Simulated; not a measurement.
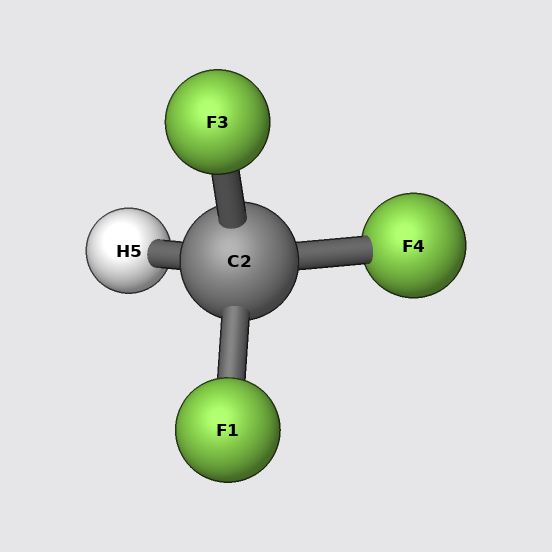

The questions are on Mulliken charges. The geometry was computed by an optimisation with PBE0-D4/def2-TZVP. Level of theory: RKS B3LYP-D4/def2-TZVPP.

Give the Mulliken charges atom by atom.

```
atom  value (e)
  F1      −0.18
  C2       0.44
  F3      −0.18
  F4      −0.18
  H5       0.10
```

Mulliken values depend strongly on the basis set and can even reverse the polarity of a bond.

Run time: a run of the B3LYP-D4/def2-TZVPP single point behind this (5 atoms in its input) took 0.85 s of wall time on 4 threads of Arm Neoverse V2. The host was shared, so the time is rough. The program was a development build.
